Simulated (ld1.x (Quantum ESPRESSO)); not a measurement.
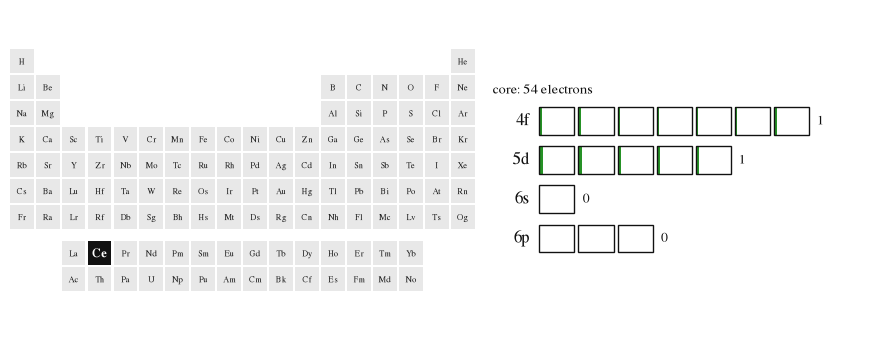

*Left, the place of cerium in the periodic table; right, the valence shells of the reference configuration: a box for each of the 2l + 1 orbitals, shaded by the share of the shell that is filled, with the electron count at the right.*

# Ce: pseudopotential generation

Cerium (Ce, Z = 58), core [Xe], reference valence 4f1 5d1 6s0 6p0 (an ion of charge +2), valence charge 4. Level asked for: TM potential, LDA (PZ), scalar-relativistic, made with ld1.x (Quantum ESPRESSO) 7.5.

## Input
```
 &input
   title='Ce', zed=58., rel=1, dft='PZ', iswitch=3,
   config='[Xe] 4f1 5d1 6s0 6p0',
   nld=4, rlderiv=3.50, eminld=-3.0, emaxld=5.0, deld=0.02
 /
 &inputp
   pseudotype=2, tm=.true., lloc=2,
   nlcc=.false.,
   file_pseudopw='Ce.UPF', file_wfcaegen='ae.wfc', file_wfcncgen='nc.wfc', file_beta='beta', file_chi='chi'
 /
4
6S  1  0   0.00   0.00  3.20  3.20  0.0
6P  2  1   0.00   0.00  3.00  3.00  0.0
4F  4  3   1.00   0.00  0.95  0.95  0.0
5D  3  2   1.00   0.00  2.15  2.15  0.0
 &test
   configts(1)='4f1 5d1 6s0 6p0'
 /
```

Command:
```bash
ld1.x < Ce.in > Ce.out
```

## Log
```
     Program LD1 v.7.5
     --------------------------- All-electron run ----------------------------

     Ce
     scalar relativistic calculation

     atomic number is 58.00
     dft =PZ   lsd =0 sic =0 latt =0  beta=0.20 tr2=1.0E-14
     Exchange-correlation= PZ
                           (   1   1   0   0   0   0   0)
     mesh =1255 r(mesh) = 100.94310 a.u. xmin = -7.00 dx = 0.01250
     1 Ry =  13.60569312 eV, c = 137.03599908

     n l     nl                  e(Ry)          e(Ha)          e(eV)
     1 0     1S 1( 2.00)     -2957.8040     -1478.9020    -40242.9741
     2 0     2S 1( 2.00)      -474.4707      -237.2354     -6455.5033
     2 1     2P 1( 6.00)      -425.2467      -212.6234     -5785.7767
     3 0     3S 1( 2.00)      -102.8849       -51.4424     -1399.8200
     3 1     3P 1( 6.00)       -87.2286       -43.6143     -1186.8052
     4 0     4S 1( 2.00)       -21.5502       -10.7751      -293.2052
     4 1     4P 1( 6.00)       -16.4348        -8.2174      -223.6072
     3 2     3D 1(10.00)       -64.9302       -32.4651      -883.4208
     5 0     5S 1( 2.00)        -3.9402        -1.9701       -53.6088
     5 1     5P 1( 6.00)        -2.6531        -1.3266       -36.0975
     4 2     4D 1(10.00)        -9.0705        -4.5353      -123.4108
     4 3     4F 1( 1.00)        -1.3610        -0.6805       -18.5179
     5 2     5D 1( 1.00)        -1.1048        -0.5524       -15.0318
     6 0     6S 1( 0.00)        -1.0237        -0.5119       -13.9286
     6 1     6P 1( 0.00)        -0.7411        -0.3706       -10.0835

     final scf error:  4.5E-15 reached in  29 iterations

     Etot =  -17706.481184 Ry,   -8853.240592 Ha, -240908.949275 eV

     Ekin =   18763.507544 Ry,    9381.753772 Ha,  255290.525554 eV
     Encl =  -42850.928275 Ry,  -21425.464138 Ha, -583016.580149 eV
     Eh   =    6785.504907 Ry,    3392.752453 Ha,   92321.497447 eV
     Exc  =    -404.565359 Ry,    -202.282680 Ha,   -5504.392127 eV

     normalization and overlap integrals

     s(1S/1S) =  1.000000  <r> =   0.0246  <r2> =    0.0008  r(max) =   0.0158
     s(2S/2S) =  1.000000  <r> =   0.1053  <r2> =    0.0131  r(max) =   0.0887
     s(2P/2P) =  1.000000  <r> =   0.0924  <r2> =    0.0104  r(max) =   0.0717
     s(3S/3S) =  1.000000  <r> =   0.2790  <r2> =    0.0889  r(max) =   0.2534
     s(3P/3P) =  1.000000  <r> =   0.2770  <r2> =    0.0889  r(max) =   0.2502
     s(4S/4S) =  1.000000  <r> =   0.6376  <r2> =    0.4588  r(max) =   0.5928
     s(4P/4P) =  1.000000  <r> =   0.6752  <r2> =    0.5184  r(max) =   0.6154
     s(3D/3D) =  1.000000  <r> =   0.2537  <r2> =    0.0759  r(max) =   0.2049
     s(5S/5S) =  1.000000  <r> =   1.5116  <r2> =    2.5661  r(max) =   1.3697
     s(5P/5P) =  1.000000  <r> =   1.7452  <r2> =    3.4438  r(max) =   1.5327
     s(4D/4D) =  1.000000  <r> =   0.7447  <r2> =    0.6432  r(max) =   0.6551
     s(4F/4F) =  1.000000  <r> =   1.0836  <r2> =    1.5323  r(max) =   0.7061
     s(5D/5D) =  1.000000  <r> =   2.5357  <r2> =    7.4154  r(max) =   2.0950
     s(6S/6S) =  1.000000  <r> =   3.6378  <r2> =   14.7557  r(max) =   3.3270
     s(6P/6P) =  1.000000  <r> =   4.3693  <r2> =   21.3366  r(max) =   4.0131

     ------------------------ End of All-electron run ------------------------

     --------------------- Generating NC pseudopotential ---------------------

      Generating local pot.: lloc=2, matching radius rcloc =   2.1500

      Wfc   6S  rcut= 3.205  Using Troullier-Martins method

      Wfc   6P  rcut= 2.973  Using Troullier-Martins method

      Wfc   4F  rcut= 0.941  Using Troullier-Martins method

     ------------------- End of pseudopotential generation -------------------

     --------------------------- All-electron run ----------------------------

     Ce
     scalar relativistic calculation

     atomic number is 58.00
     dft =PZ   lsd =0 sic =0 latt =0  beta=0.20 tr2=1.0E-14
     Exchange-correlation= PZ
                           (   1   1   0   0   0   0   0)
     mesh =1255 r(mesh) = 100.94310 a.u. xmin = -7.00 dx = 0.01250
     1 Ry =  13.60569312 eV, c = 137.03599908

     n l     nl                  e(Ry)          e(Ha)          e(eV)
     1 0     1S 1( 2.00)     -2957.8040     -1478.9020    -40242.9741
     2 0     2S 1( 2.00)      -474.4707      -237.2354     -6455.5033
     2 1     2P 1( 6.00)      -425.2467      -212.6234     -5785.7767
     3 0     3S 1( 2.00)      -102.8849       -51.4424     -1399.8200
     3 1     3P 1( 6.00)       -87.2286       -43.6143     -1186.8052
     4 0     4S 1( 2.00)       -21.5502       -10.7751      -293.2052
     4 1     4P 1( 6.00)       -16.4348        -8.2174      -223.6072
     3 2     3D 1(10.00)       -64.9302       -32.4651      -883.4208
     5 0     5S 1( 2.00)        -3.9402        -1.9701       -53.6088
     5 1     5P 1( 6.00)        -2.6531        -1.3266       -36.0975
     4 2     4D 1(10.00)        -9.0705        -4.5353      -123.4108
     4 3     4F 1( 1.00)        -1.3610        -0.6805       -18.5179
     5 2     5D 1( 1.00)        -1.1048        -0.5524       -15.0318
     6 0     6S 1( 0.00)        -1.0237        -0.5119       -13.9286
     6 1     6P 1( 0.00)        -0.7411        -0.3706       -10.0835

     final scf error:  4.5E-15 reached in  29 iterations

     Etot =  -17706.481184 Ry,   -8853.240592 Ha, -240908.949275 eV

     Ekin =   18763.507544 Ry,    9381.753772 Ha,  255290.525554 eV
     Encl =  -42850.928275 Ry,  -21425.464138 Ha, -583016.580149 eV
     Eh   =    6785.504907 Ry,    3392.752453 Ha,   92321.497447 eV
     Exc  =    -404.565359 Ry,    -202.282680 Ha,   -5504.392127 eV

     normalization and overlap integrals

     s(1S/1S) =  1.000000  <r> =   0.0246  <r2> =    0.0008  r(max) =   0.0158
     s(2S/2S) =  1.000000  <r> =   0.1053  <r2> =    0.0131  r(max) =   0.0887
     s(2P/2P) =  1.000000  <r> =   0.0924  <r2> =    0.0104  r(max) =   0.0717
     s(3S/3S) =  1.000000  <r> =   0.2790  <r2> =    0.0889  r(max) =   0.2534
     s(3P/3P) =  1.000000  <r> =   0.2770  <r2> =    0.0889  r(max) =   0.2502
     s(4S/4S) =  1.000000  <r> =   0.6376  <r2> =    0.4588  r(max) =   0.5928
     s(4P/4P) =  1.000000  <r> =   0.6752  <r2> =    0.5184  r(max) =   0.6154
     s(3D/3D) =  1.000000  <r> =   0.2537  <r2> =    0.0759  r(max) =   0.2049
     s(5S/5S) =  1.000000  <r> =   1.5116  <r2> =    2.5661  r(max) =   1.3697
     s(5P/5P) =  1.000000  <r> =   1.7452  <r2> =    3.4438  r(max) =   1.5327
     s(4D/4D) =  1.000000  <r> =   0.7447  <r2> =    0.6432  r(max) =   0.6551
     s(4F/4F) =  1.000000  <r> =   1.0836  <r2> =    1.5323  r(max) =   0.7061
     s(5D/5D) =  1.000000  <r> =   2.5357  <r2> =    7.4154  r(max) =   2.0950
     s(6S/6S) =  1.000000  <r> =   3.6378  <r2> =   14.7557  r(max) =   3.3270
     s(6P/6P) =  1.000000  <r> =   4.3693  <r2> =   21.3366  r(max) =   4.0131

     ------------------------ End of All-electron run ------------------------

     Computing logarithmic derivative in   3.51953

 %%%%%%%%%%%%%%%%%%%%%%%%%%%%%%%%%%%%%%%%%%%%%%%%%%%%%%%%%%%%%%%%%%%%%%%%%%%%%%
     Error in routine run_pseudo (1):
     Errors in PS-KS equation
 %%%%%%%%%%%%%%%%%%%%%%%%%%%%%%%%%%%%%%%%%%%%%%%%%%%%%%%%%%%%%%%%%%%%%%%%%%%%%%

     stopping ...
```

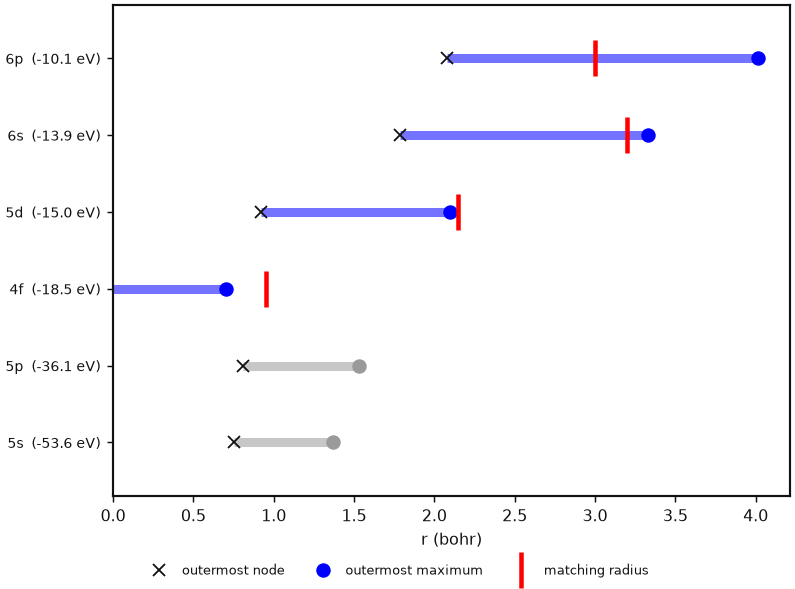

*Outer shells of the all-electron reference atom: each bar runs from the outermost node (or the nucleus) to the outermost maximum of u(r); the tick is the radius chosen for the pseudo-wave. Shells without a tick have no pseudo-wave of their own. Levels, nodes and maxima are from ld1.x, scalar-relativistic.*

- Radii against the shells: 4f: 0.95 bohr, outside the maximum; 5d: 2.15 bohr, outside the maximum; 6s: 3.20 bohr, between node and maximum; 6p: 3.00 bohr, between node and maximum.

## What the run reported

```
quantity                      value
 outcome        ended with an error
hardware  1 CPU thread, shared host
```

## Diagnosis

The generator stopped with the message “run_pseudo: Errors in PS-KS equation”. In words: the pseudo-atom solver did not find the valence states with the expected number of nodes, which is the usual sign of a ghost state.

Run time: the calculation behind this lasted 0.4 s of wall time on one thread (processor not recorded).
